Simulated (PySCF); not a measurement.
# CH7B2P: the cost of one run

The runs use PySCF 2.14.0, with density-fitted response routines of our own; the level of theory stands in each step. All values are computed, except where a source is named. Atoms count from 0, in the outputs and in this text.

## (1) The starting structure

11 atoms, charge 0, multiplicity 1; geometry from: GFN2-xTB. The atoms were then displaced at random by about 0.01 Å, so the start is not that level's minimum.

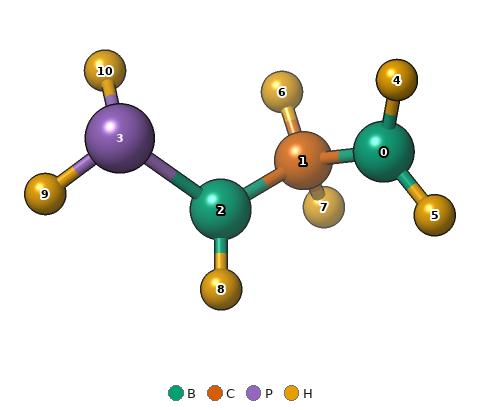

As it starts; boron teal, carbon orange, phosphorus purple, hydrogen amber, atoms numbered.

## (2) Relaxing the molecule at PBE0-D3(BJ)/def2-SVP

Job settings and geometry (Å):

```
{"job": {"xc": "PBE0", "basis": "def2-SVP", "d3": "d3bj", "grid": 1, "shake": 0.01, "kind": "geom"}, "charge": 0, "multiplicity": 1}
B     -1.719380     0.486260    -0.370410
C     -0.734330    -0.447960     0.348340
B      0.556130    -0.422900    -0.540460
P      2.037960     0.728140    -0.150300
H     -1.858910     1.613830    -0.031330
H     -2.363040     0.129890    -1.290150
H     -0.526360    -0.128060     1.375280
H     -1.105580    -1.455120     0.350760
H      0.617350    -1.022720    -1.514860
H      3.061550    -0.125250    -0.389520
H      2.072720     0.618060     1.236930
```

The run is started by

```console
$ OMP_NUM_THREADS=1 python probes_run.py task.json out
```

One launch serves the whole session: the jobs run in the order shown.

**Question.** How long does this first job take on 1 thread of Arm Neoverse V1, shared host, and how much memory does it need?

About 28 s, with a peak of 0.38 GiB.
